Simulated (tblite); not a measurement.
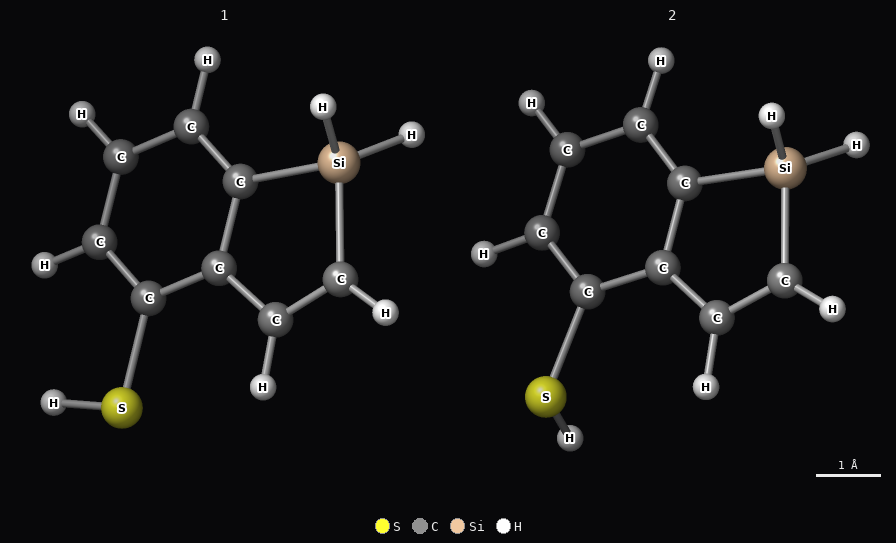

Two geometries of C₈H₈SSi, drawn at one scale. One is the start of a relaxation, the other its converged end. The picture is a ball-and-stick view, seen from a free direction.

Computed with GFN2-xTB geometry optimisation, gas phase in tblite. 

**Which of the two is the end point?**

Structure 1 is the relaxed one. An H atom moves most after the best rigid fit: 1.25 Å. By element the largest moves are H 1.25 Å, S 0.43 Å, C 0.21 Å, Si 0.15 Å. Some distances before and after: H–S 1.415 → 1.332 Å, C–C 1.407 → 1.454 Å, C–Si 1.841 → 1.882 Å, C–H 1.120 → 1.082 Å. Among the angles between lasting bonds that change: C–S–H 106.7° → 95.7°, C–C–C 126.1° → 119.9°, C–Si–H 108.4° → 114.3°. Among other motions, torsion angles change about C–S by about 80°. After 95 geometry steps the energy has fallen by 13.6 kcal/mol. Cost: 3.3 s on 1 thread of Intel(R) Xeon(R) Processor @ 2.50GHz (shared host).
